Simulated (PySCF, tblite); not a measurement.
**CH₉FGe₂N₂: geometry, infrared bands and NMR shifts**

Wanted: the infrared bands and NMR shifts of CH₉FGe₂N₂ (`C[NH][GeH2][Ge@@H]([NH2])[F]`), by calculation.

Programs: tblite 0.8.0 and PySCF 2.14.0, with density-fitted response routines of our own. Each step states its level of theory. These are calculated values for one molecule in the gas phase, unless marked as measured. Atoms count from 0, in the outputs and in this text.

### Step 1. The starting structure

15 atoms, charge 0, multiplicity 1; geometry from: force field or distance geometry start.

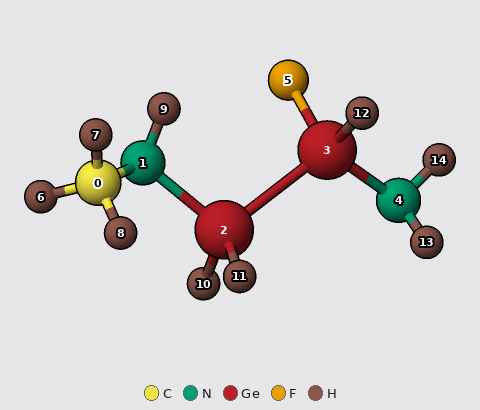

The starting geometry (carbon yellow, nitrogen teal, germanium red, fluorine amber, hydrogen brown), atoms numbered.

### Step 2. Optimising the geometry with GFN2-xTB

The job: settings as JSON, then the geometry in Å.

```
{"job": {"kind": "relax", "xc": "GFN2-xTB", "basis": "xTB"}, "charge": 0, "multiplicity": 1}
C     -2.803200    -0.291800     0.207200
N     -1.656000     0.300300    -0.414300
Ge    -0.121300    -0.794500    -0.247200
Ge     1.659800     0.751400     0.214800
N      3.307800     0.099500    -0.317200
F      1.316900     2.173700    -0.759200
H     -3.564500    -0.477200    -0.584900
H     -3.219800     0.388000     1.001400
H     -2.561800    -1.274200     0.680700
H     -1.473800     1.216500     0.059800
H      0.105000    -1.499700    -1.617500
H     -0.291600    -1.867200     0.837700
H      1.649000     1.138900     1.740500
H      3.642300    -0.729300     0.198200
H      4.006600     0.873600    -0.130600
```

On the command line:

```console
OMP_NUM_THREADS=1 python probes_run.py task.json out
```

This one command runs all jobs of the session in turn.

What it wrote:

```text
step      E/eV     max force
  0    -576.73040    1.838
  1    -576.90835    1.048
  2    -576.98603    0.844
  3    -577.04743    0.520
  4    -577.08573    0.498
  5    -577.12289    0.498
  6    -577.15364    0.574
  7    -577.17266    0.477
  8    -577.19026    0.456
  9    -577.20797    0.402
 10    -577.22448    0.393
 11    -577.23849    0.290
 12    -577.24925    0.285
 13    -577.25831    0.275
 14    -577.26645    0.270
 15    -577.27374    0.235
 16    -577.28089    0.286
 17    -577.28908    0.305
 18    -577.29696    0.248
 19    -577.30105    0.539
 20    -577.30790    0.377
 21    -577.31510    0.217
 22    -577.32263    0.164
 23    -577.33209    0.188
 24    -577.33634    0.142
 25    -577.33922    0.120
 26    -577.34154    0.109
 27    -577.34365    0.163
 28    -577.34495    0.112
 29    -577.34591    0.068
 30    -577.34664    0.073
 31    -577.34738    0.067
 32    -577.34811    0.093
 33    -577.34888    0.090
 34    -577.34965    0.074
 35    -577.35035    0.065
 36    -577.35101    0.068
 37    -577.35178    0.088
 38    -577.35285    0.106
 39    -577.35421    0.140
 40    -577.35552    0.110
 41    -577.35653    0.091
 42    -577.35747    0.094
 43    -577.35854    0.105
 44    -577.35982    0.125
 45    -577.36113    0.092
 46    -577.36235    0.099
 47    -577.36357    0.089
 48    -577.36487    0.117
 49    -577.36604    0.100
 50    -577.36699    0.078
 51    -577.36791    0.087
 52    -577.36901    0.098
 53    -577.37025    0.107
 54    -577.37136    0.071
 55    -577.37215    0.083
 56    -577.37276    0.062
 57    -577.37323    0.101
 58    -577.37393    0.077
 59    -577.37441    0.039
 60    -577.37465    0.035
 61    -577.37474    0.027
 62    -577.37494    0.038
 63    -577.37511    0.045
 64    -577.37528    0.033
 65    -577.37541    0.034
 66    -577.37553    0.028
 67    -577.37565    0.034
 68    -577.37579    0.032
 69    -577.37591    0.026
 70    -577.37599    0.024
 71    -577.37607    0.024
 72    -577.37616    0.032
 73    -577.37629    0.028
 74    -577.37642    0.029
 75    -577.37652    0.028
 76    -577.37661    0.025
 77    -577.37670    0.027
 78    -577.37678    0.027
 79    -577.37685    0.017
 80    -577.37689    0.017
 81    -577.37694    0.020
 82    -577.37700    0.027
 83    -577.37709    0.028
 84    -577.37718    0.023
 85    -577.37723    0.019
 86    -577.37728    0.023
 87    -577.37735    0.036
 88    -577.37746    0.044
 89    -577.37758    0.038
 90    -577.37766    0.017
 91    -577.37769    0.018
 92    -577.37772    0.021
 93    -577.37776    0.020
 94    -577.37780    0.018
 95    -577.37784    0.015
 96    -577.37785    0.010
```

Step by step: (not every step is listed)

```csv
step,energy from step 0 (eV),largest force (eV/Å)
0,0.0000,1.8385
1,-0.1780,1.0476
2,-0.2556,0.8436
3,-0.3170,0.5195
4,-0.3553,0.4979
5,-0.3925,0.4982
6,-0.4232,0.5742
7,-0.4423,0.4767
8,-0.4599,0.4559
16,-0.5505,0.2858
24,-0.6059,0.1419
32,-0.6177,0.0933
40,-0.6251,0.1099
48,-0.6345,0.1171
56,-0.6424,0.0619
64,-0.6449,0.0327
72,-0.6458,0.0316
80,-0.6465,0.0165
88,-0.6471,0.0442
91,-0.6473,0.0184
92,-0.6473,0.0215
93,-0.6474,0.0199
94,-0.6474,0.0181
95,-0.6474,0.0153
96,-0.6474,0.0099
```

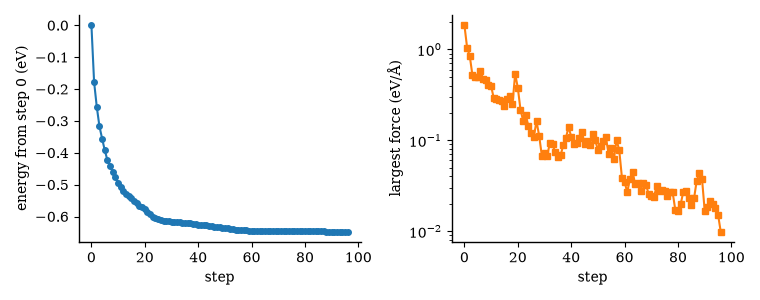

Energy and force, step by step.

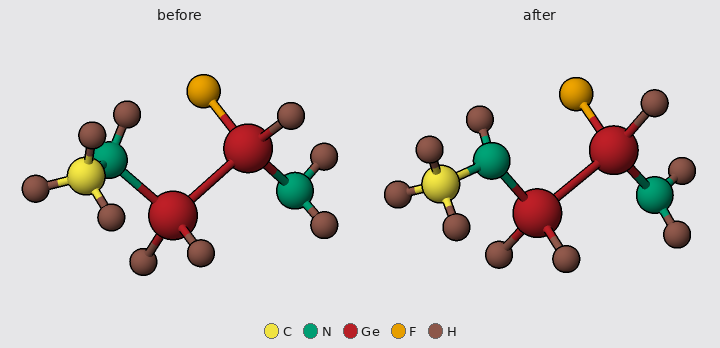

Before and after, at one scale.

Close pairs (by a distance rule), those that changed most:

```csv
bond,before (Å),after (Å),change (Å)
N1–Ge2,1.893,1.816,-0.077
N4–H14,1.059,1.010,-0.049
Ge3–N4,1.850,1.812,-0.039
Ge3–H12,1.574,1.538,-0.036
N1–H9,1.048,1.013,-0.035
C0–H7,1.125,1.091,-0.034
Ge2–H10,1.558,1.530,-0.027
C0–H8,1.117,1.090,-0.027
```

The final coordinates are the input of the step that follows.

### Step 3. Vibrational analysis with GFN2-xTB

The job: settings as JSON, then the geometry in Å.

```
{"job": {"kind": "ir", "xc": "GFN2-xTB", "basis": "xTB"}, "charge": 0, "multiplicity": 1}
C     -2.925222    -0.387890     0.182098
N     -1.611704     0.220941     0.323479
Ge    -0.096114    -0.683916    -0.102683
Ge     1.750100     0.786138     0.316845
N      3.303288     0.088550    -0.301638
F      1.647095     2.222458    -0.723666
H     -3.273602    -0.431186    -0.854891
H     -3.655009     0.169580     0.771166
H     -2.872179    -1.406518     0.565297
H     -1.630607     1.187816     0.023165
H     -0.072864    -1.295404    -1.505246
H     -0.120450    -1.886032     0.820652
H      1.860119     1.542462     1.651493
H      3.586642    -0.819988     0.031330
H      4.106091     0.700978    -0.327874
```

What it wrote:

```text
mode    cm-1     km/mol
  1       6.6      3.93
  2      56.8      1.20
  3      79.1      5.47
  4     118.6      7.80
  5     127.5      3.31
  6     147.2     16.28
  7     169.9      2.12
  8     212.6     15.58
  9     227.6     10.11
 10     275.2      3.91
 11     382.2     39.41
 12     443.2    122.36
 13     469.3    265.36
 14     510.4    122.93
 15     553.0    449.02
 16     587.9    150.18
 17     621.5     16.65
 18     632.6     71.28
 19     643.8     75.30
 20     699.7    162.64
 21     744.6    104.23
 22     848.9    248.52
 23    1051.7     42.79
 24    1088.0     44.61
 25    1112.1     33.44
 26    1322.6     32.26
 27    1417.9      3.37
 28    1471.3     34.96
 29    1485.3      4.89
 30    1495.8      2.88
 31    1677.7    509.69
 32    1759.0    654.26
 33    1886.8    511.06
 34    2915.0     60.39
 35    2980.6     51.56
 36    3002.4     25.66
 37    3378.2      5.69
 38    3427.1      2.44
 39    3469.1      1.21
```

The strongest bands and the atoms that carry them (share of the mass-weighted mode):

```csv
cm⁻¹,km/mol,atoms
469,265.4,"H14 36 %, N4 31 %, H13 21 %"
553,449.0,"H10 51 %, H12 30 %"
588,150.2,"H11 41 %, H12 25 %, H10 13 %, H9 11 %"
700,162.6,"H11 38 %, H10 14 %, N1 13 %, H9 12 %"
849,248.5,"H11 52 %, H10 44 %"
1678,509.7,H12 95 %
1759,654.3,H10 92 %
1887,511.1,H11 95 %
```

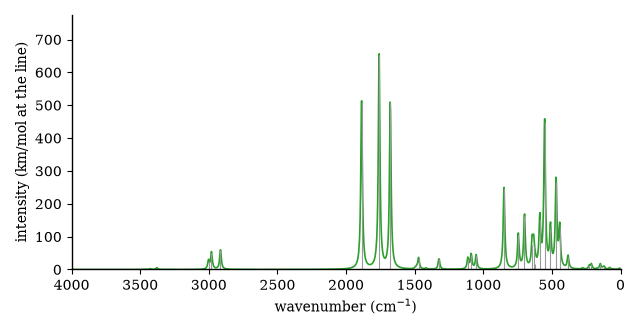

The infrared spectrum from these modes, unscaled. Lines are broadened to a width of 14 cm⁻¹ (Lorentzian).

### Step 4. Nuclear shieldings: PBE0/pcSseg-1

Settings changed since step 3:

```diff
@@ -1,2 +1,2 @@
-{"job": {"kind": "ir", "xc": "GFN2-xTB", "basis": "xTB"}, "charge": 0, "multiplicity": 1}
+{"job": {"kind": "nmr", "xc": "PBE0", "basis": "pcSseg-1"}, "charge": 0, "multiplicity": 1}
 C     -2.925222    -0.387890     0.182098
```

Level: GIAO PBE0/pcSseg-1 NMR shielding, non-relativistic, gas phase.

What it wrote:

```text
coarse grid: 57800 points
cycle   1  E = -4405.4696838425  dE = -9.394e-01  |g| = 1.419e+00  |ddm| = 3.585e+00
cycle   2  E = -4405.1757813688  dE =  2.939e-01  |g| = 1.892e+00  |ddm| = 1.860e+00
cycle   3  E = -4405.6496854311  dE = -4.739e-01  |g| = 3.056e-01  |ddm| = 1.365e+00
cycle   4  E = -4405.6636281374  dE = -1.394e-02  |g| = 8.729e-02  |ddm| = 2.150e-01
cycle   5  E = -4405.6643997027  dE = -7.716e-04  |g| = 2.138e-02  |ddm| = 6.112e-02
cycle   6  E = -4405.6644932748  dE = -9.357e-05  |g| = 6.400e-03  |ddm| = 1.950e-02
cycle   7  E = -4405.6645002019  dE = -6.927e-06  |g| = 1.107e-03  |ddm| = 5.041e-03
final grid: 119224 points
cycle   8  E = -4405.6645239941  dE = -9.764e-08  |g| = 1.233e-03  |ddm| = 2.757e-03
cycle   9  E = -4405.6645239061  dE =  8.799e-08  |g| = 1.549e-03  |ddm| = 2.283e-03
cycle  10  E = -4405.6645242680  dE = -3.620e-07  |g| = 1.164e-04  |ddm| = 1.112e-03
cycle  11  E = -4405.6645242715  dE = -3.420e-09  |g| = 4.178e-05  |ddm| = 1.407e-04
cycle  12  E = -4405.6645242717  dE = -2.246e-10  |g| = 2.620e-06  |ddm| = 2.395e-05
converged SCF energy = -4405.6645242717

GIAO shielding tensors (ppm)
atom      isotropic    diamagn.    paramagn.     s11        s22        s33       span
  0 C      149.287     241.436     -92.148    125.019    135.316    187.527     62.509
  1 N      264.304     326.303     -61.999    226.279    256.989    309.643     83.364
  2 Ge    1463.331    2758.249   -1294.918   1314.810   1398.546   1676.638    361.828
  3 Ge    1245.811    2754.378   -1508.567   1145.418   1262.356   1329.659    184.241
  4 N      243.579     317.815     -74.236    195.198    258.859    276.680     81.482
  5 F      384.332     477.726     -93.394    329.057    378.283    445.655    116.598
  6 H       28.768      27.733       1.035     23.307     26.476     36.522     13.215
  7 H       28.587      26.957       1.630     23.179     26.013     36.569     13.390
  8 H       29.238      28.456       0.783     24.673     27.122     35.919     11.246
  9 H       32.058      35.552      -3.495     20.324     32.751     43.098     22.773
 10 H       26.505      30.091      -3.586     19.808     21.875     37.832     18.024
 11 H       27.195      30.542      -3.347     20.722     22.807     38.056     17.334
 12 H       25.040      27.978      -2.938     19.097     19.467     36.556     17.459
 13 H       31.489      31.110       0.379     23.378     27.708     43.381     20.004
 14 H       30.752      28.063       2.689     22.550     26.408     43.300     20.750
```

It took 51 s on 1 thread of Arm Neoverse V2, shared host; peak memory 0.9 GiB.

The references, computed at this level on geometries of the same kind, shield at (ppm): ¹H TMS 31.72, ¹³C TMS 186.9, ¹⁹F CFCl3 170.9, ¹⁵N NH3 267.7, ⁷³Ge GeMe4 1331. Their shielding less the atom's gives the shift. The references are single molecules in the gas phase, so shifts against H2O, NH3, PH3, H3PO4 or CFCl3 are not on the usual liquid scales and can be off by tens of ppm. Atoms listed in one row are averaged.

```csv
atoms,environment,σ (ppm),δ (ppm)
C0,methyl carbon bonded to N,149.3,37.6
H12,"hydrogen on a germanium bonded to F, Ge, N",25.04,6.68
H10,"hydrogen on a germanium bonded to Ge, N",26.50,5.21
H11,"hydrogen on a germanium bonded to Ge, N",27.20,4.52
"H6, H7, H8",hydrogen on a methyl carbon bonded to N,28.86,2.85
"H13, H14",hydrogen on a nitrogen bonded to Ge,31.12,0.60
H9,"hydrogen on a nitrogen bonded to C, Ge",32.06,-0.34
N4,"nitrogen bonded to Ge, 2 H",243.6,24.1
N1,"nitrogen bonded to C, Ge, H",264.3,3.4
Ge3,"germanium bonded to F, Ge, N, H",1246,85
Ge2,"germanium bonded to Ge, N, 2 H",1463,-132
F5,fluorine bonded to Ge,384.3,-213.4
```

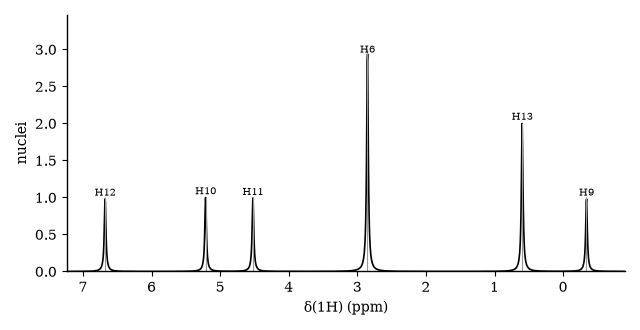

¹H lines at the computed shifts, without couplings. Lines are broadened to a width of 0.03 ppm (Lorentzian).

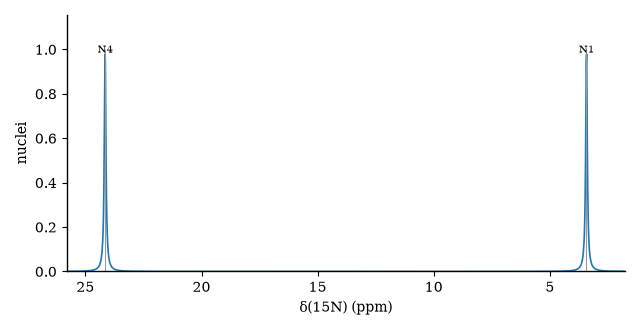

¹⁵N lines at the computed shifts, without couplings. Lines are broadened to a width of 0.08 ppm (Lorentzian).

Charges from the same density, by scheme (e):

```csv
atoms,Mulliken,IAO,Hirshfeld,ESP fit
C0,-0.09,-0.30,-0.07,-0.06
N1,-0.75,-0.63,-0.25,-0.71
Ge2,0.33,0.48,0.29,0.33
Ge3,0.86,0.93,0.41,0.56
N4,-0.68,-0.81,-0.32,-0.96
F5,-0.51,-0.55,-0.28,-0.33
```

ESP fit charges:

C0 -0.06; N1 -0.71; Ge2 0.33; Ge3 0.56; N4 -0.96; F5 -0.33; H6 0.07; H7 0.08; H8 0.10; H9 0.37; H10 -0.06; H11 -0.06; H12 -0.09; H13 0.36; H14 0.41

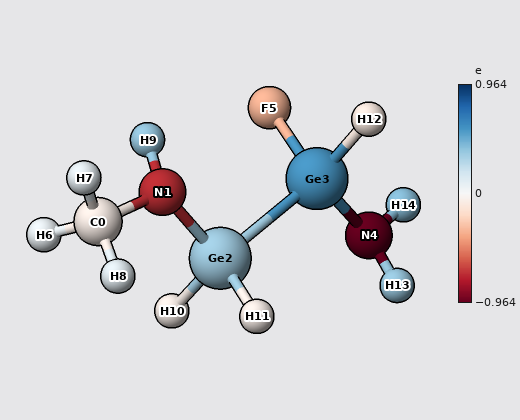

ESP fit charges, as colours on the atoms.

Mayer bond orders: C0–N1 0.96, N1–Ge2 0.92, Ge2–Ge3 0.92, Ge3–N4 0.95, Ge3–F5 0.78.

### Step 5. Summary of results

| quantity | value |
| --- | --- |
| strongest single infrared mode (GFN2-xTB) | 1759 cm⁻¹, 654 km/mol |
| zero-point energy (GFN2-xTB) | 62.2 kcal/mol |
| ¹³C shifts against TMS (PBE0/pcSseg-1) | 37.6 ppm |
| ¹H shifts against TMS (PBE0/pcSseg-1, means over atoms taken as alike) | 6.68, 5.21, 4.52, 2.85, 0.60, -0.34 ppm |
| ¹⁵N shifts against NH3 (PBE0/pcSseg-1) | 24.1, 3.4 ppm |
| ⁷³Ge shifts against GeMe4 (PBE0/pcSseg-1) | 85, -132 ppm |
| ¹⁹F shifts against CFCl3 (PBE0/pcSseg-1) | -213.4 ppm |

What this shows: Relaxing lowered the energy by 0.647 eV in 96 steps; the close pair that moved most is N1–Ge2, from 1.893 to 1.816 Å. No mode is imaginary among the 39: a minimum at this level. The strongest single mode, at 1759 cm⁻¹, moves mainly H10. GFN2-xTB is a fitted tight-binding method: band positions and strengths are rough. Its intensities can rank the bands wrongly. At PBE0/pcSseg-1: Shielding is most anisotropic at Ge2 (span 362 ppm, paramagnetic term -1295 ppm). Spin-orbit coupling is left out, which matters for shieldings and couplings at and beside the heavy atoms.
